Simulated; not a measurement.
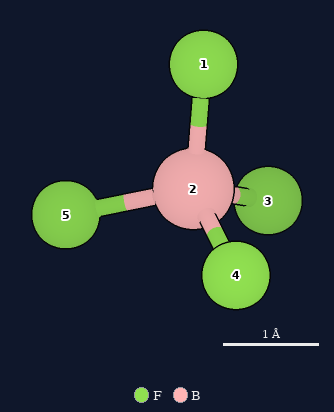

**Figure 1.** The structure as given in the input (ball-and-stick view, seen at a tilt; atoms are numbered from 1 in the order of the input). Bond lengths as drawn: B–F 1.41 Å.

# Run report: BF₄ (charge −1), geometry relaxation

The run: geometry relaxation of BF₄, charge −1, SMILES F[B-](F)(F)F. Method and program: PBE0/def2-SVP, RKS.

The geometry comes from this level: PBE0-D4/def2-TZVPD. Figures and captions count atoms from 1; the log counts them from 0 in places.

**Input file**
```yaml
crystal:
  periodic: [false, false, false]
  atoms:
    - {symbol: F, position_ang: [-0.057100, -0.040200, 1.404000]}
    - {symbol: B, position_ang: [0.000000, 0.000000, 0.000100]}
    - {symbol: F, position_ang: [0.948900, -0.931000, -0.457200]}
    - {symbol: F, position_ang: [-1.262500, -0.319100, -0.529700]}
    - {symbol: F, position_ang: [0.370700, 1.290300, -0.417200]}
basis:
  gaussian:
    orbitals: def2-SVP
total_charge: -1
hamiltonian:
  xc: {name: PBE0}
relax: {}
```

Machine: 1 thread of Arm Neoverse V2, 24 GiB of memory available, shared host.

Run as:
```bash
dft run job.yaml --threads 1 --pin off --max-ram 3480MiB --events-out events.jsonl --progress --plain --runs-dir runs
```

**Output**
```
The last accepted step is kept in runs//last_step.txt (removed where the run ends without a failure and the disk answers)
Functional definition: PBE0
  name "PBE0"
  parameter a = 0.25
  parameter kappa = 0.804
  parameter beta = 0.06672455060314922
  exchange = (1 - a)*pbe_x(kappa = kappa, mu = beta*pi^2/3) + a*exact_x
  correlation = pbe_c(beta = beta)
727 factors; integrals over basis functions are off by at most 2.7e-4 eV
mean field evaluation 1: about -11531.2068 eV, gradient 1.7e1 eV
mean field evaluation 2: about -11531.1994 eV, gradient 1.8e1 eV
mean field evaluation 4: about -11531.6687 eV, gradient 2.2e-1 eV
mean field evaluation 8: about -11531.7399 eV, gradient 5.6e-3 eV
mean field -11531.73985658 eV, -423.7836232354 hartree, gradient 1.9e-5 eV, S^2 0.000000; 0 other end points of the search recorded, 0 dependent functions left out
the calculation of the forces begins
reference -11531.73987506 eV, -423.7836239144 hartree; 21, 21 occupied and 49, 49 virtual orbitals, 727 factors
relax step   1: F+E_penalty+E_count = -11531.73985658 eV  Δ(F+E_penalty+E_count) = +0.000e0 eV  max|allowed force component| = 9.781e-2 eV/Å  Δτ_max = 0.0000 Å  (22 SCF iters, accepted)
these checks for a lower state are left out or cut short: starts, cluster_reference, orbital_swaps, neighbouring_geometries, increment
727 factors; integrals over basis functions are off by at most 2.7e-4 eV
mean field evaluation 16: about -11531.7403 eV, gradient 5.6e-5 eV
mean field -11531.74027230 eV, -423.7836385126 hartree, gradient 1.2e-5 eV, S^2 0.000000; 0 other end points of the search recorded, 0 dependent functions left out
the calculation of the forces begins
reference -11531.74029078 eV, -423.7836391917 hartree; 21, 21 occupied and 49, 49 virtual orbitals, 727 factors
relax step   2: F+E_penalty+E_count = -11531.74027230 eV  Δ(F+E_penalty+E_count) = -4.157e-4 eV  max|allowed force component| = 3.977e-2 eV/Å  Δτ_max = 0.0015 Å  (21 SCF iters, accepted)
these checks for a lower state are left out or cut short: starts, cluster_reference, orbital_swaps, neighbouring_geometries, increment
727 factors; integrals over basis functions are off by at most 2.7e-4 eV
mean field -11531.74035859 eV, -423.7836416840 hartree, gradient 8.9e-6 eV, S^2 0.000000; 0 other end points of the search recorded, 0 dependent functions left out
the calculation of the forces begins
reference -11531.74037707 eV, -423.7836423631 hartree; 21, 21 occupied and 49, 49 virtual orbitals, 727 factors
relax step   3: F+E_penalty+E_count = -11531.74035859 eV  Δ(F+E_penalty+E_count) = -8.630e-5 eV  max|allowed force component| = 6.223e-4 eV/Å  Δτ_max = 0.0010 Å  (21 SCF iters, accepted)
727 factors; integrals over basis functions are off by at most 2.7e-4 eV
mean field evaluation 32: about -11531.6690 eV, gradient 2.2e-1 eV
```

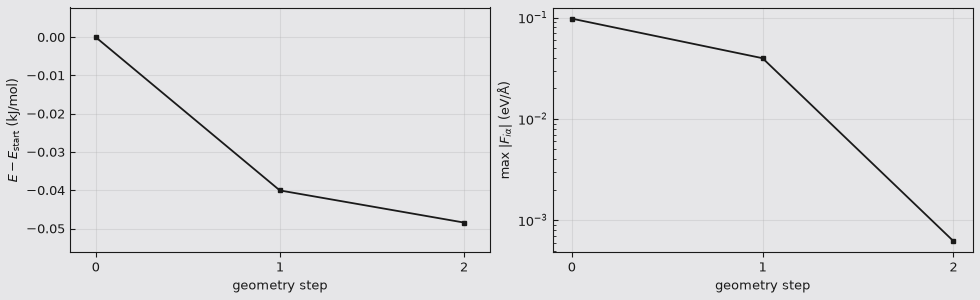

**Figure 2.** Progress of the relaxation, step by step (the first geometry is step 0 here and step 1 in the log). No atom moves by more than 0.005 Å after the best rigid fit. After 2 geometry steps the energy has fallen by 0.05 kJ/mol. The largest force component goes from 0.098 to 0.00062 eV/Å.

```
mean field -11531.74035859 eV, -423.7836416840 hartree, gradient 8.9e-6 eV, S^2 0.000000; 1 other end points of the search recorded, 0 dependent functions left out
the calculation of the forces begins
reference -11531.74037707 eV, -423.7836423631 hartree; 21, 21 occupied and 49, 49 virtual orbitals, 727 factors
Total energy: -11531.74037707 eV, -423.7836423631 hartree
Atom 0 at    -0.057021    -0.040108     1.401575 Å, force    -0.000012    -0.000029     0.000535 eV/Å
Atom 1 at     0.000001    -0.000003     0.000011 Å, force    -0.000078     0.000157    -0.000622 eV/Å
Atom 2 at     0.947243    -0.929360    -0.456408 Å, force     0.000119    -0.000124     0.000006 eV/Å
Atom 3 at    -1.260265    -0.318529    -0.528739 Å, force    -0.000051    -0.000033     0.000036 eV/Å
Atom 4 at     0.370042     1.287999    -0.416438 Å, force     0.000023     0.000029     0.000046 eV/Å
Dipole moment:     0.000003    -0.000007     0.000027 e Å
```

**Trajectory as extended XYZ (Å, eV, eV/Å), 3 frames, from step=1 to step=3**
```
5
Properties=species:S:1:pos:R:3:forces:R:3 step=1 energy=-11531.73986
F    -0.0571   -0.0402    1.4040    0.0038   0.0031  -0.0978
B     0.0000    0.0000    0.0001   -0.0003   0.0006  -0.0059
F     0.9489   -0.9310   -0.4572   -0.0683   0.0672   0.0333
F    -1.2625   -0.3191   -0.5297    0.0920   0.0234   0.0393
F     0.3707    1.2903   -0.4172   -0.0271  -0.0943   0.0311
5
Properties=species:S:1:pos:R:3:forces:R:3 step=2 energy=-11531.74027
F    -0.0571   -0.0401    1.4026    0.0016   0.0012  -0.0398
B     0.0000    0.0000    0.0001   -0.0003   0.0005  -0.0034
F     0.9479   -0.9300   -0.4567   -0.0286   0.0281   0.0139
F    -1.2612   -0.3188   -0.5291    0.0386   0.0097   0.0164
F     0.3703    1.2890   -0.4167   -0.0113  -0.0395   0.0129
5
Properties=species:S:1:pos:R:3:forces:R:3 step=3 energy=-11531.74036
F    -0.0570   -0.0401    1.4016    0.0000   0.0000   0.0005
B     0.0000    0.0000    0.0000   -0.0001   0.0002  -0.0006
F     0.9472   -0.9294   -0.4564    0.0001  -0.0001   0.0000
F    -1.2603   -0.3185   -0.5287   -0.0001   0.0000   0.0000
F     0.3700    1.2880   -0.4164    0.0000   0.0000   0.0000
```

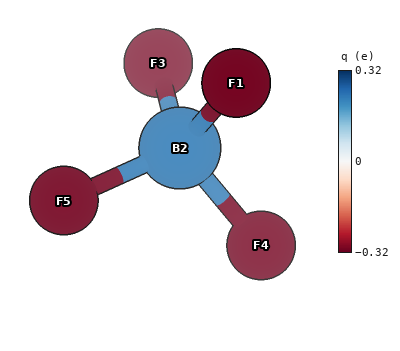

**Figure 3.** Mulliken charges, as the colour of each atom (ball-and-stick view, seen at a tilt; atoms are numbered from 1 in the order of the input). By element: F −0.31 and B +0.22 e.

**Key numbers**

- outcome: converged
- total energy: −423.783642 hartree
- basis functions: 70
- largest force: 0.001 eV/Å
- SCF solution under orbital rotations: stable
- wall time: 7.5 s
- peak memory: 0.13 GiB
